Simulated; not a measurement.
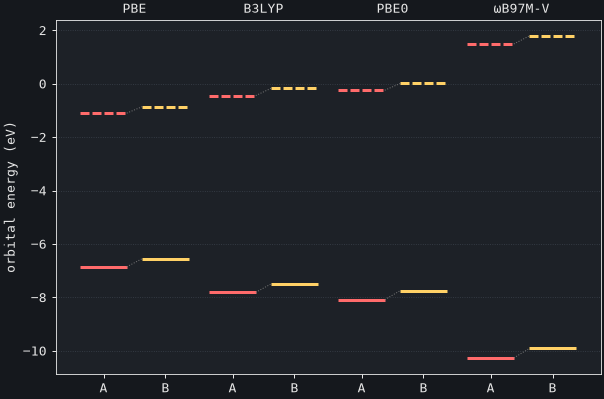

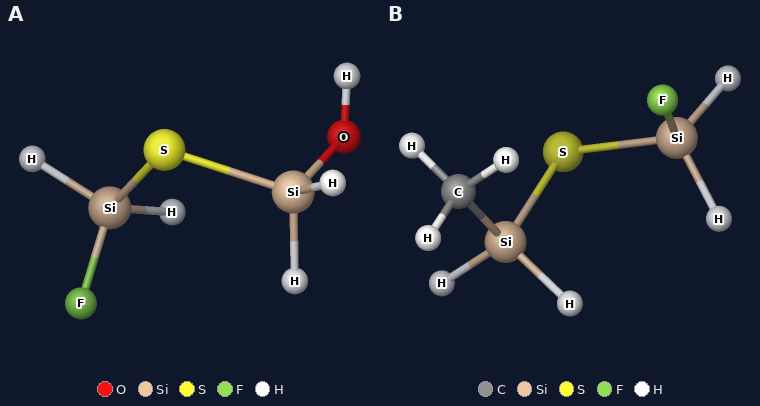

One change: A, Si₂H₅SOF (SMILES O[SiH2]S[SiH2]F), becomes B, CH₇FSSi₂ (SMILES C[SiH2]S[SiH2]F). OH on Si is replaced by CH₃. HOMO (solid) and LUMO (dashed) computed in def2-TZVPP at PBE0-D4/def2-TZVP geometries, both minima by their frequencies, gas phase. Empty levels above zero depend strongly on the basis.

Question: What does the change do to HOMO and LUMO?

Answer: PBE: the HOMO rises by 0.31 eV, the LUMO rises by 0.24 eV, and the separation goes from 5.75 to 5.69 eV. B3LYP: the HOMO rises by 0.32 eV, the LUMO rises by 0.27 eV, and the separation goes from 7.37 to 7.32 eV. PBE0: the HOMO rises by 0.34 eV, the LUMO rises by 0.25 eV, and the separation goes from 7.84 to 7.76 eV. ωB97M-V: the HOMO rises by 0.35 eV, the LUMO rises by 0.30 eV, and the separation goes from 11.75 to 11.70 eV.

Question: Do the functionals agree on the effect?

Answer: They agree on the direction for both levels; the HOMO shift lies between 0.31 and 0.35 eV and the LUMO shift between 0.24 and 0.30 eV, while the separations themselves differ by up to 6.0 eV between functionals.

Note: one conformer of each flexible molecule.
